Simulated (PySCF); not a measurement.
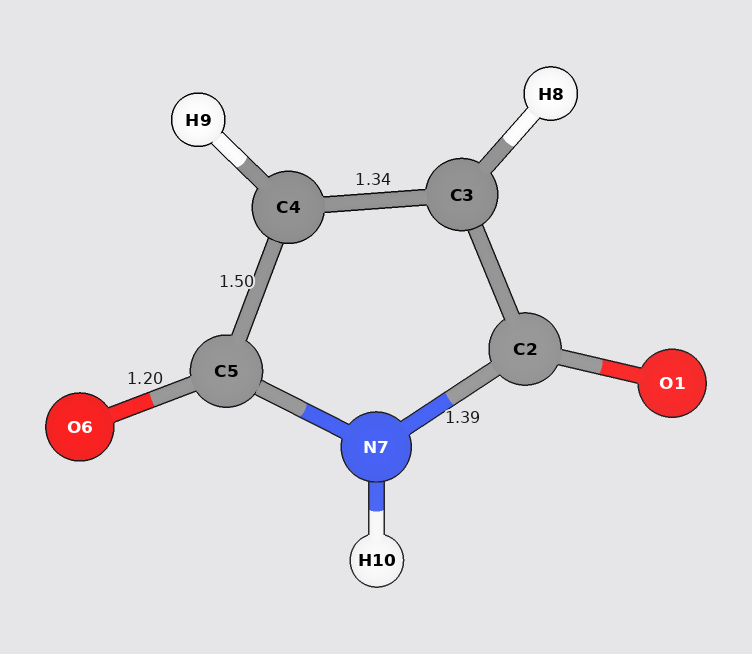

The numbers beside the sticks are distances in Å. Sticks don't show bond order. The computed structure is the end point of a PBE0-D3(BJ)/def2-SVP optimisation. No frequency run is at hand to confirm it as a minimum.

Question: Assign a bond order to each marked bond.

Answer: C2–N7 single; C3–C4 double; C4–C5 single; C5–O6 double.

Question: Give the structure as SMILES.

Answer: O=C1C=CC(=O)N1

Cost: the PBE0-D3(BJ)/def2-SVP geometry optimisation behind this (10 atoms in its input) needed 15 s (wall time) on one thread (processor not recorded).
